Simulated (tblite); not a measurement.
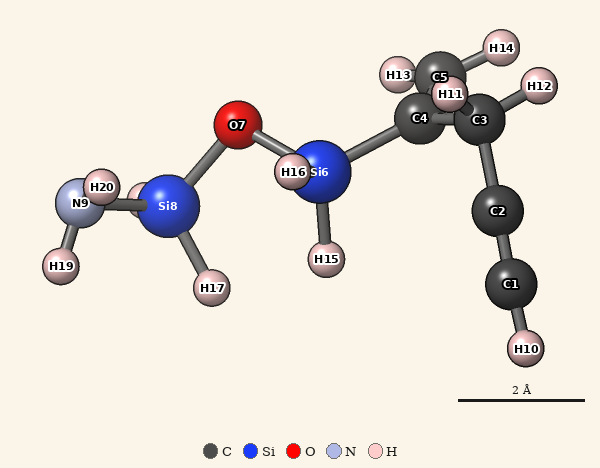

Fig. 1: The starting structure (ball-and-stick view, seen at a tilt; atoms are numbered from 1 in the order of the input). Bond lengths as drawn: C–C 1.20 to 1.50 Å, C–H 1.06 to 1.13 Å, C–Si 1.83 Å, H–N 1.06 Å, H–Si 1.45 to 1.49 Å, N–Si 1.79 Å and O–Si 1.73 to 1.74 Å.

## Run report: C5H11NOSi2, geometry relaxation

- system: C5H11NOSi2, SMILES C#CCC(=C)[SiH2]O[SiH2]N
- method: GFN2-xTB geometry optimisation, gas phase (tblite 0.8.0)

It belongs to a series of runs on one base structure; here: constitutional isomer.

## Output
```
step      E/eV     max force
  0    -727.35343    3.263
  1    -727.71860    2.254
  2    -727.80331    5.571
  3    -727.93554    2.928
  4    -728.01917    1.387
  5    -728.07141    0.467
  6    -728.13259    0.730
  7    -728.19095    0.914
  8    -728.27349    0.853
  9    -728.33279    0.523
 10    -728.37269    0.477
 11    -728.40745    0.490
 12    -728.43428    0.502
 13    -728.46294    0.392
 14    -728.48876    0.351
 15    -728.50508    0.301
 16    -728.51518    0.259
 17    -728.52350    0.199
 18    -728.53120    0.244
 19    -728.54001    0.234
 20    -728.54924    0.243
 21    -728.55893    0.216
 22    -728.56983    0.311
 23    -728.58232    0.250
 24    -728.59422    0.297
 25    -728.60197    0.204
 26    -728.60582    0.145
 27    -728.60977    0.153
 28    -728.61590    0.248
 29    -728.62362    0.286
 30    -728.63065    0.233
 31    -728.63618    0.148
 32    -728.64093    0.158
 33    -728.64686    0.234
 34    -728.65398    0.244
 35    -728.65996    0.173
 36    -728.66432    0.180
 37    -728.66853    0.191
 38    -728.67390    0.239
 39    -728.68293    0.308
 40    -728.69258    0.226
 41    -728.70016    0.249
 42    -728.71003    0.241
 43    -728.71901    0.234
 44    -728.72648    0.193
 45    -728.73140    0.363
 46    -728.72618    0.437
 47    -728.73944    0.121
 48    -728.74175    0.091
 49    -728.74438    0.068
 50    -728.74492    0.068
 51    -728.74644    0.090
 52    -728.74733    0.077
 53    -728.74820    0.060
 54    -728.74877    0.063
 55    -728.74955    0.099
 56    -728.75040    0.110
 57    -728.75116    0.089
 58    -728.75172    0.058
 59    -728.75225    0.061
 60    -728.75290    0.066
 61    -728.75359    0.061
 62    -728.75416    0.059
 63    -728.75459    0.055
 64    -728.75501    0.050
 65    -728.75552    0.061
 66    -728.75603    0.050
 67    -728.75642    0.039
 68    -728.75671    0.047
 69    -728.75704    0.050
 70    -728.75752    0.062
 71    -728.75817    0.069
 72    -728.75886    0.058
 73    -728.75947    0.053
 74    -728.76006    0.055
 75    -728.76077    0.066
 76    -728.76161    0.072
 77    -728.76243    0.078
 78    -728.76307    0.063
 79    -728.76355    0.044
 80    -728.76408    0.055
 81    -728.76491    0.099
 82    -728.76621    0.144
 83    -728.76778    0.158
 84    -728.76902    0.121
 85    -728.76979    0.063
 86    -728.77028    0.061
 87    -728.77082    0.082
 88    -728.77148    0.099
 89    -728.77202    0.099
 90    -728.77230    0.034
 91    -728.77244    0.031
 92    -728.77256    0.038
 93    -728.77268    0.055
 94    -728.77282    0.023
 95    -728.77290    0.025
 96    -728.77299    0.026
 97    -728.77306    0.026
 98    -728.77312    0.026
 99    -728.77318    0.014
100    -728.77323    0.014
101    -728.77327    0.012
102    -728.77331    0.016
103    -728.77335    0.018
104    -728.77341    0.018
105    -728.77346    0.013
106    -728.77350    0.014
107    -728.77354    0.013
108    -728.77359    0.019
109    -728.77366    0.022
110    -728.77373    0.019
111    -728.77380    0.018
112    -728.77388    0.017
113    -728.77395    0.019
114    -728.77404    0.023
115    -728.77413    0.021
116    -728.77419    0.021
117    -728.77425    0.018
118    -728.77432    0.022
119    -728.77440    0.021
120    -728.77448    0.019
121    -728.77453    0.026
122    -728.77459    0.026
123    -728.77468    0.021
124    -728.77477    0.019
125    -728.77483    0.018
126    -728.77486    0.018
127    -728.77490    0.015
128    -728.77494    0.017
129    -728.77499    0.018
130    -728.77504    0.014
131    -728.77507    0.014
132    -728.77509    0.012
133    -728.77512    0.010
```

## Trajectory as extended XYZ (Å, eV, eV/Å), 5 of the 134 frames kept, from step=0 to step=133
```
20
Properties=species:S:1:pos:R:3:forces:R:3 step=0 energy=-727.35343
C    -2.5688    2.0461   -1.5805   -0.0910  -0.0500   0.0360
C    -2.6123    1.1508   -0.7838   -0.3670  -0.5890   0.7840
C    -2.6376    0.0203    0.1986   -0.5990   0.7670  -1.6190
C    -1.4431   -0.7910   -0.1344   -0.2110  -1.6600   0.1820
C    -1.5849   -2.0708   -0.4840    0.2270   0.3940  -0.0250
Si    0.1861    0.0229    0.0076    1.7900  -0.2870   0.7550
O     1.4513   -1.0575    0.4836    0.2750   2.6690  -1.8570
Si    2.8916   -0.3728   -0.2003   -0.2260  -0.3450   1.1340
N     3.8641    0.4769    1.0355   -1.3710   1.6090  -0.8320
H    -2.5720    2.8356   -2.2859    0.0540  -0.2820   0.2410
H    -2.5492    0.4204    1.2021   -0.2580   0.0470   0.1350
H    -3.5681   -0.6011    0.0434    0.7000   0.8220   0.3350
H    -0.7262   -2.6983   -0.7236   -0.5030   0.1990   0.1080
H    -2.5871   -2.4679   -0.5458    0.1360  -0.4090  -0.1150
H     0.5766    0.5732   -1.3173   -0.6860  -0.0370   0.3610
H     0.1756    1.0920    1.0453    0.0120  -0.2630  -0.2950
H     2.5133    0.6225   -1.2409    0.4960  -0.3200   0.2190
H     3.6081   -1.4498   -0.8629   -0.0400  -0.0830   0.2790
H     4.3680    1.2494    0.5153   -0.4310  -1.2180   0.9520
H     3.2095    1.0098    1.6829    1.0930  -0.9640  -0.7800
20
Properties=species:S:1:pos:R:3:forces:R:3 step=33 energy=-728.64686
C    -2.7782    2.0205   -1.5362    0.0310  -0.0130  -0.0060
C    -2.7757    1.1082   -0.7621   -0.0670   0.0450   0.0020
C    -2.6996   -0.0132    0.1494    0.0620   0.0180  -0.0300
C    -1.4356   -0.7907   -0.1469    0.0430   0.0630   0.0380
C    -1.5091   -2.0900   -0.3954    0.0360   0.0080   0.0420
Si    0.1132    0.2988   -0.1266   -0.0100  -0.0250   0.0080
O     1.4713   -0.5867   -0.1284    0.0440   0.0370  -0.0620
Si    3.0712   -0.3775   -0.3811    0.0450  -0.1550   0.1700
N     3.7134    0.5255    0.9243    0.0220   0.0730   0.0510
H    -2.7466    2.8188   -2.2147   -0.0980   0.0270  -0.0080
H    -2.6722    0.3713    1.1749    0.0490  -0.0090  -0.0220
H    -3.5897   -0.6429    0.0471    0.0450   0.0070  -0.0350
H    -0.6405   -2.6870   -0.6195    0.0230   0.0650   0.0260
H    -2.4549   -2.6171   -0.3624    0.0640  -0.0250  -0.0640
H     0.1882    1.2221   -1.2678   -0.0640  -0.1060   0.0910
H     0.0855    1.0570    1.1348    0.0300   0.0190  -0.0150
H     3.2975    0.3403   -1.6249   -0.0320   0.0800  -0.1820
H     3.5918   -1.7451   -0.4225   -0.0960   0.0030   0.0310
H     4.6054    0.9895    0.9007   -0.1080  -0.0940  -0.0290
H     3.1594    0.8087    1.7122   -0.0190  -0.0180  -0.0070
20
Properties=species:S:1:pos:R:3:forces:R:3 step=66 energy=-728.75603
C    -3.0594    2.0387   -1.5450   -0.0160  -0.0230   0.0140
C    -2.8961    1.1120   -0.8057    0.0150   0.0260  -0.0080
C    -2.6800   -0.0033    0.0918    0.0030  -0.0090   0.0130
C    -1.3492   -0.6704   -0.1507   -0.0230  -0.0260  -0.0180
C    -1.2794   -1.9787   -0.3546   -0.0100   0.0120  -0.0270
Si    0.1566    0.4607   -0.1212   -0.0200  -0.0150  -0.0210
O     1.4362   -0.5048   -0.3369    0.0180   0.0000   0.0180
Si    3.0593   -0.5064   -0.3897    0.0420  -0.0240   0.0130
N     3.5888    0.5910    0.8236    0.0150   0.0050  -0.0070
H    -3.2133    2.8523   -2.1886   -0.0080  -0.0090  -0.0140
H    -2.7012    0.3791    1.1180    0.0060   0.0090   0.0160
H    -3.4978   -0.7223   -0.0218   -0.0070   0.0030  -0.0100
H    -0.3311   -2.4667   -0.5101   -0.0310   0.0150  -0.0030
H    -2.1571   -2.6121   -0.3768    0.0430   0.0070   0.0090
H     0.1407    1.4594   -1.1871   -0.0150   0.0070  -0.0070
H     0.2641    1.1153    1.1890   -0.0120   0.0140   0.0280
H     3.5141    0.0333   -1.6672    0.0050  -0.0080   0.0100
H     3.3741   -1.9267   -0.2012   -0.0270   0.0350  -0.0010
H     4.5698    0.7060    1.0130   -0.0020  -0.0110  -0.0090
H     3.0557    0.6541    1.6760    0.0220  -0.0090   0.0050
20
Properties=species:S:1:pos:R:3:forces:R:3 step=100 energy=-728.77323
C    -3.2714    1.9420   -1.5910    0.0020  -0.0020  -0.0040
C    -3.0100    1.0683   -0.8165   -0.0010   0.0020   0.0000
C    -2.6969    0.0012    0.1113    0.0080  -0.0030   0.0090
C    -1.3471   -0.6049   -0.1826    0.0060  -0.0070   0.0040
C    -1.2362   -1.8906   -0.4857   -0.0020   0.0020   0.0010
Si    0.1286    0.5674   -0.0875    0.0000  -0.0020  -0.0040
O     1.4483   -0.3625   -0.1760   -0.0030   0.0060   0.0020
Si    3.0554   -0.5482   -0.2898   -0.0060   0.0070   0.0010
N     3.7818    0.5163    0.8500    0.0060  -0.0080   0.0040
H    -3.5041    2.7109   -2.2652    0.0000  -0.0040  -0.0040
H    -2.6894    0.4184    1.1236    0.0020   0.0100   0.0090
H    -3.4828   -0.7593    0.0577    0.0010  -0.0040  -0.0090
H    -0.2743   -2.3330   -0.6850   -0.0110   0.0060  -0.0020
H    -2.0892   -2.5536   -0.5409    0.0110   0.0040  -0.0040
H     0.1388    1.5253   -1.1929    0.0010   0.0000   0.0040
H     0.1414    1.2610    1.2071    0.0000  -0.0050   0.0050
H     3.5178   -0.1065   -1.6009   -0.0010  -0.0090  -0.0050
H     3.2113   -1.9869   -0.0550    0.0020   0.0040  -0.0050
H     4.7854    0.5727    0.8986   -0.0120  -0.0040   0.0010
H     3.3874    0.5725    1.7756   -0.0020   0.0080  -0.0020
20
Properties=species:S:1:pos:R:3:forces:R:3 step=133 energy=-728.77512
C    -3.3065    1.8836   -1.6257   -0.0030  -0.0020   0.0030
C    -3.0332    1.0432   -0.8189   -0.0020  -0.0060  -0.0050
C    -2.6926    0.0068    0.1344    0.0030   0.0040   0.0000
C    -1.3363   -0.5778   -0.1732    0.0010  -0.0040  -0.0030
C    -1.2124   -1.8505   -0.5224   -0.0050  -0.0010   0.0040
Si    0.1280    0.6055   -0.0491    0.0040  -0.0020  -0.0050
O     1.4528   -0.3087   -0.1828    0.0010   0.0020  -0.0010
Si    3.0495   -0.5651   -0.2906   -0.0030   0.0060  -0.0050
N     3.8115    0.4902    0.8340   -0.0030  -0.0040   0.0010
H    -3.5546    2.6255   -2.3241    0.0000  -0.0010  -0.0010
H    -2.6796    0.4491    1.1360    0.0010   0.0010  -0.0010
H    -3.4641   -0.7697    0.1068    0.0020   0.0060  -0.0030
H    -0.2469   -2.2755   -0.7406   -0.0020   0.0080   0.0010
H    -2.0575   -2.5208   -0.5994   -0.0030   0.0010   0.0000
H     0.1240    1.6032   -1.1185    0.0000   0.0000   0.0060
H     0.1451    1.2504    1.2709    0.0010  -0.0050   0.0050
H     3.5241   -0.1734   -1.6141   -0.0030  -0.0030   0.0090
H     3.1518   -2.0046   -0.0310    0.0060   0.0000   0.0020
H     4.8126    0.4687    0.9302    0.0020   0.0040  -0.0020
H     3.3790    0.6304    1.7333    0.0030  -0.0040  -0.0040
```

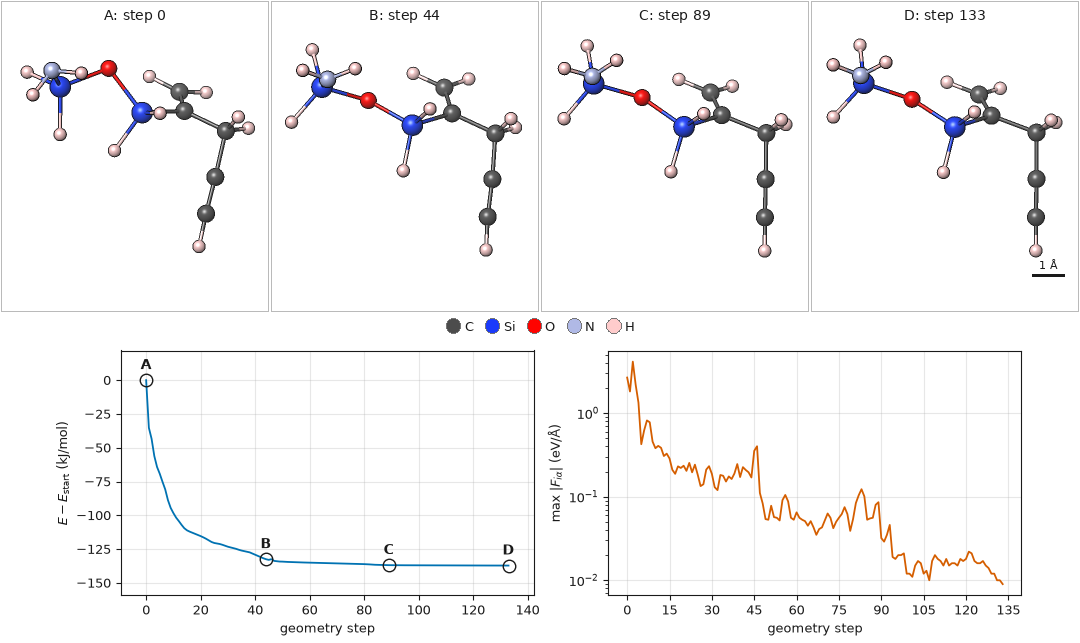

Fig. 2: Frames of the relaxation (ball-and-stick view, seen at a tilt) above the curves, on which the letters mark them (steps are counted from 0).

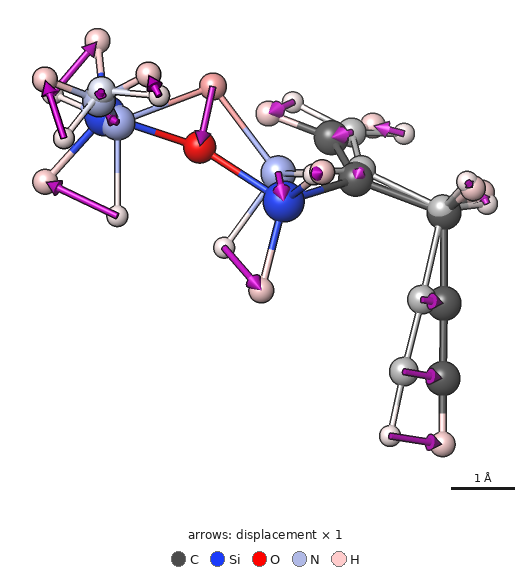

Fig. 3: Start (faint) and end (solid) with the displacements as pink arrows, at true length (ball-and-stick view, seen at a tilt). The two geometries are laid on each other by the best rigid fit. The largest move after the best rigid fit is that of H17, 1.34 Å. By element the largest moves are H 1.34 Å, O 1.00 Å, C 0.75 Å, Si 0.59 Å, N 0.21 Å. Among the contacts that change: Si6–O7 1.730 → 1.615 Å, O7–Si8 1.735 → 1.621 Å, Si8–N9 1.787 → 1.720 Å, C4–Si6 1.827 → 1.887 Å. Among the angles that change: Si6–O7–Si8 104.6° → 154.6°, Si8–N9–H19 105.4° → 119.4°, Si8–N9–H20 108.9° → 118.6°. The energy falls by 137.2 kJ/mol in 133 geometry steps. Largest force component: 2.7 eV/Å at the start, 0.009 eV/Å at the end. (Atoms are counted from 1 in the order of the input.)

The run was set up as follows.

## Input file
```
{"job": {"kind": "relax", "xc": "GFN2-xTB", "basis": "xTB"}, "charge": 0, "multiplicity": 1}
C     -2.568800     2.046100    -1.580500
C     -2.612300     1.150800    -0.783800
C     -2.637600     0.020300     0.198600
C     -1.443100    -0.791000    -0.134400
C     -1.584900    -2.070800    -0.484000
Si     0.186100     0.022900     0.007600
O      1.451300    -1.057500     0.483600
Si     2.891600    -0.372800    -0.200300
N      3.864100     0.476900     1.035500
H     -2.572000     2.835600    -2.285900
H     -2.549200     0.420400     1.202100
H     -3.568100    -0.601100     0.043400
H     -0.726200    -2.698300    -0.723600
H     -2.587100    -2.467900    -0.545800
H      0.576600     0.573200    -1.317300
H      0.175600     1.092000     1.045300
H      2.513300     0.622500    -1.240900
H      3.608100    -1.449800    -0.862900
H      4.368000     1.249400     0.515300
H      3.209500     1.009800     1.682900
```

The first line tells a small driver script what to run in tblite; the rest is the geometry in Å.

Run as:
```bash
OMP_NUM_THREADS=1 python <driver script> task.json out
```

## Key numbers

| quantity | value |
| --- | --- |
| outcome | converged |
| total energy | −728.7751 eV |
| hardware | 1 CPU thread, shared host |
| wall time | 1.7 s |
| peak memory | 0.18 GiB |

Hardware used: one thread of Intel Xeon at 2.7 GHz. The machine was shared with other jobs.
